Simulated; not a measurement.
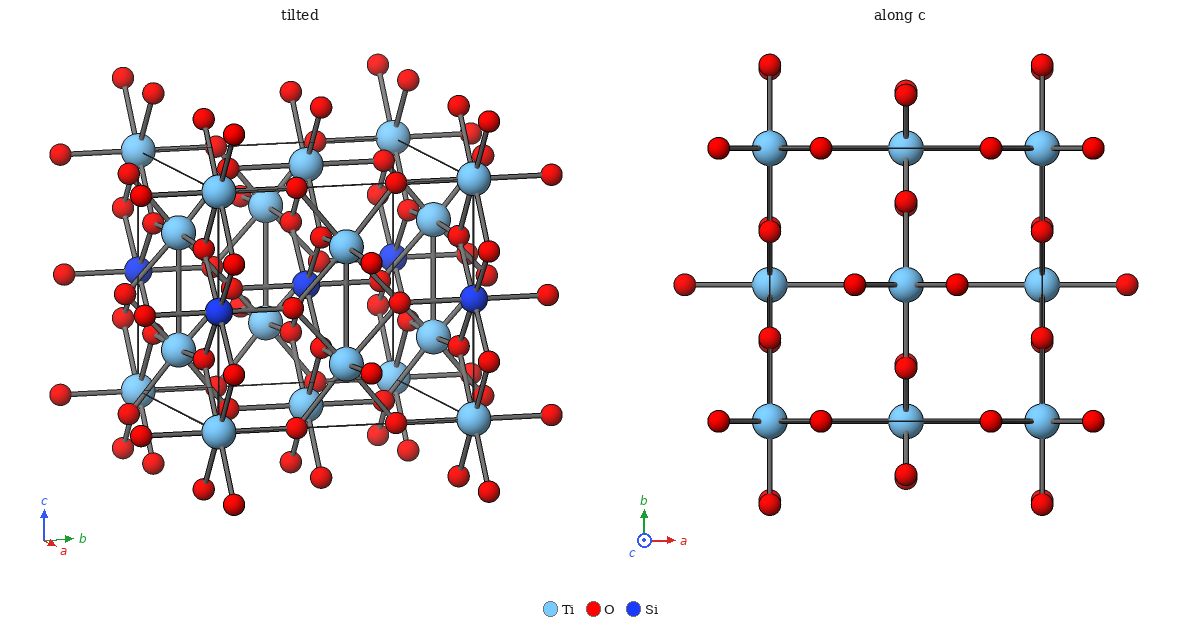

Drawn in the ball-and-stick manner and seen slightly off an axis and along the c axis. The parallelepiped is the conventional unit cell. Some atoms of the next cells are drawn as well.

Ti3SiO8, space group Cmmm (No. 65), a = 6.341 Å, b = 6.357 Å, c = 5.787 Å, α = 90.00°, β = 90.00°, γ = 90.00°. Starting structure: a structure type filled with these elements by a generator (whether the compound takes this form wasn't checked). Earlier steps of the study, as a rule a relaxation of our own, may have changed the cell and positions, so they can lie some per cent off the listed ones. An electronic-structure calculation with the program was run on it.

This one geometry was computed with an electronic-structure code (DFT, plane waves, PAW) at four levels of theory: PBE0, HSE06, PBE and r2SCAN. It was relaxed beforehand with r2SCAN.

Which level gives the highest pressure at this volume, and what does that say about its equilibrium volume?

Answer. Highest: PBE (6.1 GPa), which points to the largest equilibrium volume. Lowest, with the smallest volume: PBE0 (-2.8 GPa) and HSE06 (-2.7 GPa). Levels within 0.5 GPa of each other can't be told apart.

How does the band gap change with the level of theory?

Answer. PBE: a gap of 1.61 eV, direct; r2SCAN: a gap of 1.97 eV, indirect, though the smallest direct gap is only 3 meV larger; HSE06: a gap of 3.15 eV, direct; PBE0: a gap of 3.92 eV, direct.

Collect the results in a table.

Answer.
| level | cutoff (eV) | k-mesh of the run's cell | gap (eV) | pressure (GPa) |
| --- | --- | --- | --- | --- |
| PBE0 | 420 | 4×4×4 | 3.92 | -2.8 |
| HSE06 | 420 | 4×4×4 | 3.15 | -2.7 |
| PBE | 420 | 6×6×4 | 1.61 | 6.1 |
| r2SCAN | 500 | 6×6×4 | 1.97 | 0.0 |

Gaps are taken on the k-mesh, the band path or extra points of each run.

Wall-clock times with 12 atoms in the input: r2SCAN single point, 2.4 s; PBE band structure, 3.2 s; PBE0 single point, 49 s; HSE06 single point, 52 s. They ran on one NVIDIA H100 GPU, with 2 threads of AMD EPYC 7R13 (Zen 3). The times give a sense of scale, and aren't a controlled comparison. The hosts were shared with other jobs. The program was a development build.
